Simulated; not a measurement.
# ZrN(001) slab, 2 layers: from the cell to its phonons, part 2 of 2

How does ZrN(001) slab, 2 layers vibrate, and is this structure a minimum?

DFT PBEsol, scalar-relativistic, plane waves, PAW.

So far. Step 4 (Relaxing to small forces for the phonons): The largest force component left is 0.062 meV/Å, within the tolerances set.

## Step 5: Zone-centre response

The zone centre comes first: it holds the modes that light can see, as far as symmetry allows. No field response is asked, since the mesh shows no gap.

Contents of input.yaml:

```yaml
crystal:
  lattice:
    - [2.2180179138, 2.2180179138, 0.0]
    - [-2.2180179138, 2.2180179138, 0.0]
    - [0.0, 0.0, 28.38002776]
  atoms:
    - { symbol: "N", position: [0.5, 0.5, 0.2266972644] }
    - { symbol: "N", position: [0.0, 0.0, 0.3120618985] }
    - { symbol: Zr, position: [0.0, 0.0, 0.2318475232] }
    - { symbol: Zr, position: [0.5, 0.5, 0.3069116397] }
  periodic: [true, true, false]
kpoints:
  mp_grid: { grid: [12, 12, 1] }
hamiltonian:
  xc: pbesol
scf:
  occupations: { method: methfessel_paxton, width: 0.15 }
output:
  eigenvalues: true
phonons:
  method: dfpt
```

Run with:

```
$ dft run input.yaml --threads 8 --pin off --max-ram 14336MiB --backend cpu --events-out ev --progress --plain --runs-dir out
```

Numbers of over 12 decimals in the logs are rounded to 6 here.

The program printed:

```text
Warning: crystal.symmetry: narrowed to the stabiliser of the run's FFT grids — unitary ops 16 → 8. A phonons.method: dfpt run fills in the rows of the dynamical matrix that it does not solve by its symmetry operations, which is exact only for operations that map its FFT grids onto themselves: filled in by any other, the frequencies could depend on the order in which like atoms are typed, or, by more than the grids' own error, on where the crystal sits among the grids' points. Excluded: 8 operations. The run can therefore solve more perturbations, solve them on more k-points, or both, and cost more. [rest of the remark cut]
[...]
Crystal: 4 atoms, lattice volume = 279.237 Å³
Basis set: ecut = 420 eV, 5479 PW (Γ), exchange–correlation on 48×48×384 points (8 copies of the dense FFT grid, shifted against one another)
Bands: 21, of which v1, the nominal top of the filled ones, is band 17 counted from 1 (16 counted from 0)
Symmetry: 16 space group operations
k-points: 43 of 144 (irreducible under 2 space group operations, time reversal used)
[...]
SCF iter   1: F=—  HF=-9019.948319 eV  |F-HF|=—  |Δ(HF+E_count)|=         —  Δρ=3.85e-3  dr2=6.24e-2  ethr=1.77e-3  ⟨swp⟩=9.7  Hψ=6589  notcnv=0
[...]
SCF iter  11: F=-9019.939570 eV  HF=-9019.939570 eV  |F-HF|=3.82e-11  |Δ(HF+E_count)|=  1.46e-10  S|Δr|=    0.00e0  Δρ=2.17e-8  dr2=2.11e-12  ethr=1.00e-12  ⟨swp⟩=15.0  Hψ=7381  notcnv=0
SCF 1 converged in 11 iterations: F = -9019.939570 eV  dr2 = 2.11e-12
[...]
DFPT response loops at Γ: preconditioner auto → none (partly filled bands, converged f_vac=0.766); β = 0.50; Broyden in place of MSR1
SCF converged after 11 iterations
[...]
Free energy (F): -9019.939570 eV
[...]
Internal energy: -9019.939835 eV  (E = F + TS)
E sigma→0 (E₀):  -9019.939636 eV
Entropy (-TS):   0.000264 eV (0.066 meV/atom)
Fermi energy:    -2.628015 eV
[...]
--- Band table (eV; the first three rows and the last of 43) ---
  k-point 0: bands = [... 13 lower, -5.0408, -5.0408, -4.9715, -4.9715, -3.6654, -2.8843, -1.6573, -1.6573]
  k-point 1: bands = [... 13 lower, -5.5324, -5.3796, -5.2719, -4.5537, -3.2377, -2.8059, -1.7213, -1.5945]
  k-point 2: bands = [... 13 lower, -6.3290, -6.1023, -5.9520, -3.7724, -2.5759, -2.4052, -1.7685, -1.4086]
  k-point 42: bands = [... 13 lower, -6.0230, -5.9974, -5.9974, -4.6601, -4.6601, 0.3052, 0.3052, 0.8450]
--- Phonons (Γ-DFPT): 8 representative perturbations + reference, on 43 of 144 k-points (Σ response iterations 41) ---
  ASR residual: 1.623e-5 → 0.000e0 eV/Å²; symmetrization residual: 3.496e-6 eV/Å²
  The last average, over the group as it would stand without the narrowing to the FFT grids, took up to 2.647e-6 eV/Å² of the zone centre's force constants
  ASR residual per site (eV/Å²): 8.58e-6 9.59e-6 1.62e-5 1.05e-5
  Γ frequencies (cm⁻¹): 0.00 0.00 0.00 154.91 154.91 208.97 364.56 464.30 498.03 498.03 529.60 529.60
  non-analytic LO–TO correction: not included (Born effective charges unavailable; polar crystals: no LO–TO splitting at Γ)
```

Run time: 42 s. Hardware: 8 threads of Arm Neoverse V1, shared host; peak memory 1.4 GiB; 5 min of CPU time.

In the SCF lines HF is the Harris–Foulkes energy and dr2 the Hartree energy of the density residual, in eV; the loop may stop once dr2 is under the threshold and the program's other checks hold. Hψ counts applications of the Hamiltonian.

This step gave:

```
sum-rule residual before enforcement                    : 1.62e-5 eV/Å²
point group                                             : 4/mmm
highest optical mode at the zone centre (no LO-TO term) : 529.6 cm⁻¹
lowest optical zone-centre mode                         : 154.9 cm⁻¹
```

Patterns of degenerate modes are one choice out of their space. The modes at Γ (shares of kinetic energy by element, %):

| mode | frequency (cm⁻¹) | symmetry | N % | Zr % |
| --- | --- | --- | --- | --- |
| 1 | 0.0 | acoustic | 13 | 87 |
| 2 | 0.0 | acoustic | 13 | 87 |
| 3 | 0.0 | acoustic | 13 | 87 |
| 4 | 154.9 | Eg | 10 | 90 |
| 5 | 154.9 | Eg | 10 | 90 |
| 6 | 209.0 | A1g | 3 | 97 |
| 7 | 364.6 | A1g | 97 | 3 |
| 8 | 464.3 | A2u | 87 | 13 |
| 9 | 498.0 | Eg | 90 | 10 |
| 10 | 498.0 | Eg | 90 | 10 |
| 11 | 529.6 | Eu | 87 | 13 |
| 12 | 529.6 | Eu | 87 | 13 |

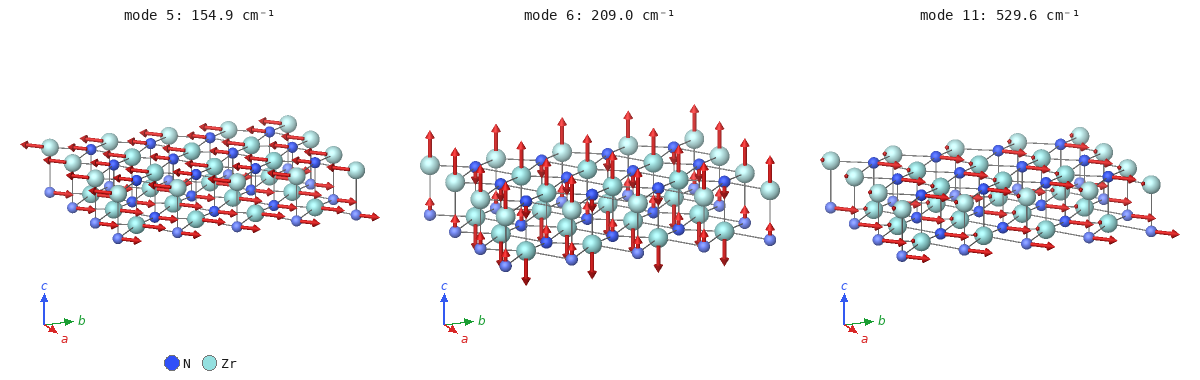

Displacement patterns of modes 5, 6 and 11 at Γ; arrows are exaggerated. 2×3×1 cells are drawn. Some periodic images of atoms are drawn too.

Before it was imposed, the acoustic sum rule was missed by 1.6e-5 eV/Å². Small misses are needed for a sound result but don't prove that mesh and cutoff are converged. The lowest optical mode is real, 155 cm⁻¹.

## Step 6: Response at finite wavevector

Stability and thermal properties need the whole zone. Linear response on a 4×4×1 q mesh gives force constants as far as a supercell of that size would.

input.yaml: that of step 5 with these lines changed.

```diff
@@ -21 +21,6 @@
   method: dfpt
+  qmesh: [4, 4, 1]
+  temperatures: { t_max: 1000, t_step: 50 }
+  qpath:
+    path: [[0.0, 0.0, 0.0], [0.0, 0.5, 0.0], [0.5, 0.5, 0.0], [0.0, 0.0, 0.0]]
+    npoints: 10
```

The program printed:

```text
[...]
Crystal: 4 atoms, lattice volume = 279.237 Å³
Basis set: ecut = 420 eV, 5479 PW (Γ), exchange–correlation on 48×48×384 points (8 copies of the dense FFT grid, shifted against one another)
Bands: 21, of which v1, the nominal top of the filled ones, is band 17 counted from 1 (16 counted from 0)
Symmetry: 16 space group operations
k-points: 28 of 144 (irreducible under 8 space group operations)
[...]
SCF iter   1: F=—  HF=-9019.948386 eV  |F-HF|=—  |Δ(HF+E_count)|=         —  Δρ=3.86e-3  dr2=6.26e-2  ethr=1.77e-3  ⟨swp⟩=9.6  Hψ=4320  notcnv=0
[...]
SCF iter  11: F=-9019.939570 eV  HF=-9019.939570 eV  |F-HF|=0.00e0  |Δ(HF+E_count)|=  3.82e-11  S|Δr|=    0.00e0  Δρ=2.08e-8  dr2=1.11e-12  ethr=1.00e-12  ⟨swp⟩=15.0  Hψ=4827  notcnv=0
SCF 1 converged in 11 iterations: F = -9019.939570 eV  dr2 = 1.11e-12
[...]
phonons: the bands overlap, so this run is a metal and interpolates without the dipole-dipole term. If the crystal is really an insulator or semiconductor, its LO-TO splitting is missing
NSCF: frozen V_eff on 28 k-points
WARN: eigensolver did not converge in 5 slots of this pass, the one above among them; of largest residual over every band (k=5): 1 band(s) unlocked (lowest unlocked band 20, counted from 0; max residual 1.12e-3 eV among the unlocked bands, 1.12e-3 eV over every band); of lowest unlocked band (k=5): band 20
[...]
DFPT response loops at q = (0, 0, 0) (fractional): preconditioner auto → none (partly filled bands, converged f_vac=0.766); β = 0.50; Broyden in place of MSR1
[...]
SCF converged after 11 iterations
[...]
Free energy (F): -9019.939570 eV
[...]
Internal energy: -9019.939835 eV  (E = F + TS)
E sigma→0 (E₀):  -9019.939636 eV
Entropy (-TS):   0.000264 eV (0.066 meV/atom)
Fermi energy:    -2.628015 eV
[...]
--- Band table (eV; the first three rows and the last of 28) ---
  k-point 0: bands = [... 13 lower, -5.0408, -5.0408, -4.9715, -4.9715, -3.6654, -2.8843, -1.6573, -1.6573]
  k-point 1: bands = [... 13 lower, -5.5324, -5.3796, -5.2719, -4.5537, -3.2377, -2.8059, -1.7213, -1.5945]
  k-point 2: bands = [... 13 lower, -6.3290, -6.1023, -5.9520, -3.7724, -2.5759, -2.4052, -1.7685, -1.4086]
  k-point 27: bands = [... 13 lower, -6.0230, -5.9974, -5.9974, -4.6601, -4.6601, 0.3052, 0.3052, 0.8450]
--- Phonons (Γ-DFPT): 8 representative perturbations + reference (Σ response iterations 39) ---
  ASR residual: 3.599e-5 → 0.000e0 eV/Å²; symmetrization residual: 1.774e-6 eV/Å²
[...]
ASR residual per site (eV/Å²): 1.95e-5 2.22e-5 3.60e-5 3.07e-5
[...]
--- Phonons (arbitrary-q DFPT): 6 irreducible q on the 4×4×1 mesh ---
  q = [0.0000, 0.0000, 0.0000] (star 1, of the zone-centre solve; hermiticity 2.53e-7, symmetrization 4.07e-14, taken by the last average 1.69e-7): -0.00 -0.00 0.00 154.91 154.91 208.97 364.56 464.30 498.03 498.03 529.60 529.60
  q = [0.0000, 0.2500, 0.0000] (star 4, 8 solved perturbations in 912 linear systems a pass and spin channel, the states on 144 of 144 k-point pairs; hermiticity 2.60e-7, symmetrization 6.22e-11, taken by the last average 1.02e-6): 74.20 130.71 170.34 177.29 188.32 232.19 355.32 434.17 524.58 530.55 536.33 546.17
[...]
q = [0.2500, 0.2500, 0.0000] (star 4, 12 solved perturbations on 78 of 144 k-point pairs; hermiticity 2.48e-7, symmetrization 1.37e-10, taken by the last average 2.02e-7): 110.36 169.06 171.02 194.33 208.22 210.01 353.08 416.41 486.94 498.56 540.29 563.46
[...]
sum rule: each row above includes the acoustic sum rule's correction from the zone centre's row sums; it moved no ω² by more than (0.66 cm⁻¹)²
  mesh force constants: q→R imaginary residual 1.74e-18; ASR residual 3.599e-5 → 0.000e0 eV/Å²; symmetrization residual 3.553e-15 eV/Å²
  interpolated dispersion: 31 rows × 12 modes
  density of states and harmonic sums: on the 20×20×1 q-mesh, interpolated from the force constants of a 4×4×1 supercell (no non-analytic term)
  largest difference from the sums on the solved wave vectors: F 2.40e-2 eV, S 3.17e-5 and C_V 7.75e-6 eV/K
  zero-point energy: 0.246723 eV/cell   skipped modes (ω ≤ 0): 10, of them read as no rigid motion or as one in doubt: 7 (9.000e-2 modes/cell left out, lowest -31.32 cm⁻¹)   left out of the sums: 8.13e-3 of the cell's modes: C_V's classical limit lies that fraction below 3 k_B per atom; for a crystal, a wire or a layer, F and S can be off by more, and a phonons.interpolated_qmesh denser along its periods is the remedy for the sampling
```

Wall time 6.3 min (8 threads); peak memory 2.3 GiB; 48 min of CPU time.

This step gave:

* sum-rule residual before enforcement: 3.60e-5 eV/Å²
* lowest frequency on the path: -31.32 cm⁻¹
* highest frequency on the path or at a solved wavevector: 576.3 cm⁻¹
* lowest mode on the q mesh (acoustic modes at Γ apart): 74.2 cm⁻¹

Frequencies (cm⁻¹) solved at each irreducible wavevector; negative means imaginary. Frequencies by wavevector, by row:

| q in reciprocal lattice units | star | mode 1 | mode 2 | mode 3 | mode 4 | mode 10 | mode 11 | mode 12 |
| --- | --- | --- | --- | --- | --- | --- | --- | --- |
| 0 0 0 | 1 | 0 | 0 | 0 | 154.9 | 498 | 529.6 | 529.6 |
| 0 0.25 0 | 4 | 74.2 | 130.7 | 170.3 | 177.3 | 530.5 | 536.3 | 546.2 |
| 0 -0.5 0 | 2 | 144.1 | 144.1 | 168 | 168 | 531.4 | 576.3 | 576.3 |
| 0.25 0.25 0 | 4 | 110.4 | 169.1 | 171 | 194.3 | 498.6 | 540.3 | 563.5 |
| 0.25 -0.5 0 | 4 | 176.6 | 176.6 | 203.9 | 203.9 | 529.9 | 553.8 | 553.8 |
| -0.5 -0.5 0 | 1 | 193.7 | 193.7 | 234.9 | 234.9 | 501.2 | 517.1 | 517.1 |

Interpolated from a 4×4×1 q mesh. The phonon branches at the labelled points (cm⁻¹):

| point | branch 1 | branch 2 | branch 3 | branch 4 | branch 9 | branch 10 | branch 11 | branch 12 |
| --- | --- | --- | --- | --- | --- | --- | --- | --- |
| Γ | 0 | 0 | 0 | 155 | 498 | 498 | 530 | 530 |
| X | 144 | 144 | 168 | 168 | 531 | 531 | 576 | 576 |
| M | 194 | 194 | 235 | 235 | 501 | 501 | 517 | 517 |
| Γ | 0 | 0 | 0 | 155 | 498 | 498 | 530 | 530 |

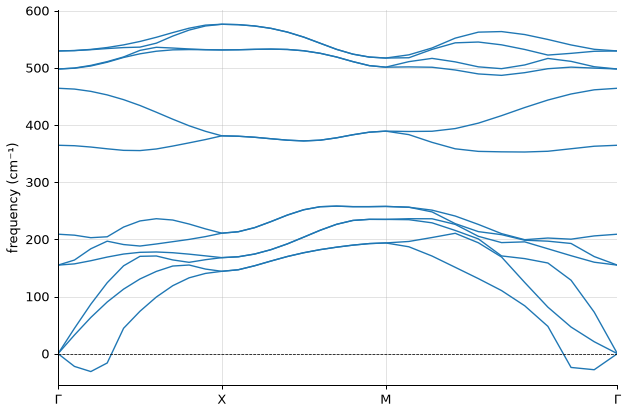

Phonon branches along the path.

The phonon density of states has structure finer than the step of the table below, so its rows give means over 25 cm⁻¹, whole bins alone (the curve runs from -32.5 to 578 cm⁻¹). Peaks (cm⁻¹: height): 177.5: 0.0821, 192.5: 0.0688, 232.5: 0.06, 357.5: 0.0605, 532.5: 0.103, 562.5: 0.0520.

Tetrahedra on a 20×20×1 mesh, mean over bins of 5 cm-1. Interpolated from a 4×4×1 q mesh. Table of phonon density of states by wavenumber; means over each step:

| wavenumber (cm⁻¹) | phonon density of states (1/cm⁻¹/cell) |
| --- | --- |
| 0 | 0.00116 |
| 25 | 0.00202 |
| 50 | 0.00387 |
| 75 | 0.00577 |
| 100 | 0.00840 |
| 125 | 0.0135 |
| 150 | 0.0276 |
| 175 | 0.0574 |
| 200 | 0.0564 |
| 225 | 0.0403 |
| 250 | 0.0210 |
| 275 | 0 |
| 300 | 0 |
| 325 | 0 |
| 350 | 0.0233 |
| 375 | 0.0260 |
| 400 | 0.0149 |
| 425 | 0.00858 |
| 450 | 0.00675 |
| 475 | 9.0e-4 |
| 500 | 0.0322 |
| 525 | 0.0671 |
| 550 | 0.0396 |

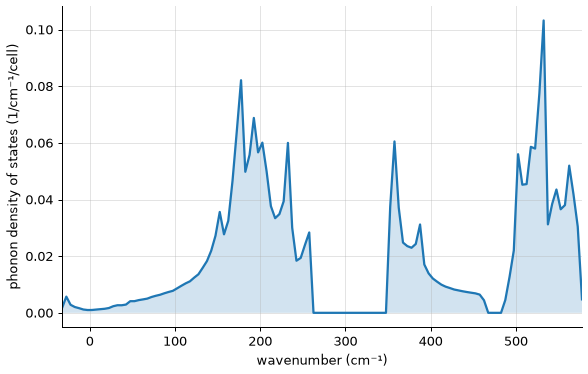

Phonon density of states against wavenumber.

The partial phonon density of states has structure finer than the step of the table below, so its rows give means over 25 cm⁻¹, whole bins alone (the curve runs from -41.2 to 603 cm⁻¹). Peaks (cm⁻¹: height): N 356.0: 0.0381, 530.4: 0.0791; Zr 177.7: 0.0642, 230.4: 0.0417, 360.1: 0.00838.

Phonopy on the run's constants, 19x19x1 mesh, Gaussian sigma 4.6 cm-1. Interpolated from a 4×4×1 q mesh. Partial phonon density of states against wavenumber; means over each step; values in 1/cm⁻¹/cell:

| wavenumber (cm⁻¹) | N | Zr |
| --- | --- | --- |
| -25 | 3.2e-4 | 0.00218 |
| 0 | 1.4e-4 | 9.0e-4 |
| 25 | 2.7e-4 | 0.00183 |
| 50 | 5.4e-4 | 0.00374 |
| 75 | 7.0e-4 | 0.00507 |
| 100 | 9.9e-4 | 0.00731 |
| 125 | 0.00164 | 0.0119 |
| 150 | 0.00358 | 0.0246 |
| 175 | 0.00409 | 0.0527 |
| 200 | 0.00388 | 0.0516 |
| 225 | 0.00259 | 0.0363 |
| 250 | 0.00141 | 0.0207 |
| 275 | 4.1e-5 | 9.1e-4 |
| 300 | 0 | 0 |
| 325 | 7.3e-6 | 1.4e-6 |
| 350 | 0.0182 | 0.00406 |
| 375 | 0.0208 | 0.00588 |
| 400 | 0.0120 | 0.00313 |
| 425 | 0.00708 | 0.00153 |
| 450 | 0.00563 | 9.3e-4 |
| 475 | 0.00178 | 1.6e-4 |
| 500 | 0.0304 | 0.00166 |
| 525 | 0.0623 | 0.00213 |
| 550 | 0.0407 | 6.3e-4 |
| 575 | 0.0208 | 1.2e-4 |

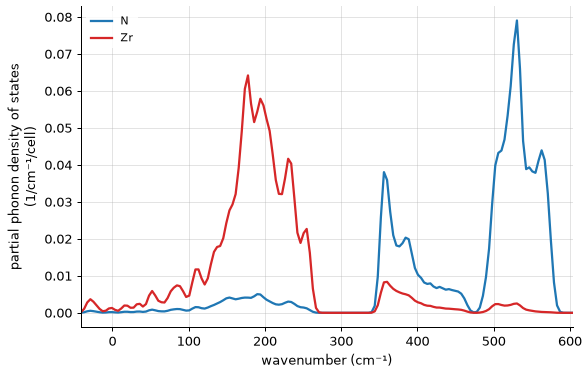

Partial phonon density of states against wavenumber.

Symmetry leaves 6 wavevectors to solve. The lowest mode among them, the acoustic zeros apart, lies at q = (0, 0.25, 0) and is real, 74.2 cm⁻¹. Between them the interpolated path dips to 31i cm⁻¹.

## Step 7: What came out

```yaml
space_group_after_relaxation_within_0p01_a: P4/nmm
area_per_atom: 2.46 Å²
electronic_character: no gap on this mesh
highest_optical_mode_at_the_zone_centre_no_lo_to_term: 530 cm⁻¹
lowest_optical_zone_centre_mode: 155 cm⁻¹
lowest_mode_on_the_q_mesh_acoustic_modes_at_gamma_apart: 74.2 cm⁻¹
highest_frequency_on_the_path_or_at_a_solved_wavevector: 576 cm⁻¹
imaginary_modes_on_the_4x4x1_q_mesh: none
```

In words: No mode is imaginary at the 6 irreducible wavevectors solved, but between them the interpolated path dips to 31.3i cm⁻¹, so stability is not settled. The optical modes at Γ span 155 to 530 cm⁻¹. The highest mode in this list at Γ, 529.6 cm⁻¹, is mostly motion of N (87 % of the kinetic energy). The interpolated path dips to 31i cm⁻¹ between the solved wavevectors, which may come from the interpolation; a denser q mesh would tell. With no gap, or one that is small against the smearing, the frequencies hang on the k mesh and the smearing, most of all near Kohn anomalies. In a sheet or slab the interpolated bending branch near Γ is rough, since the rotational sum rule isn't imposed. A phonon run warned that its eigensolver left some bands unconverged in a pass. The starting cell was built on a prototype and not taken from a measurement. These are harmonic frequencies at zero temperature: anharmonic shifts, linewidths and thermal expansion are left out.

[Logs are printed without paths, hosts, clocks, repeated set-up lines and the standing remarks that a program may print on its own settings, such as how far it seeks lower states.]

[Hosts, paths, dates, database ids (printed as entryN), source tags and the programs' standing remarks are cut or masked in the printed files.]
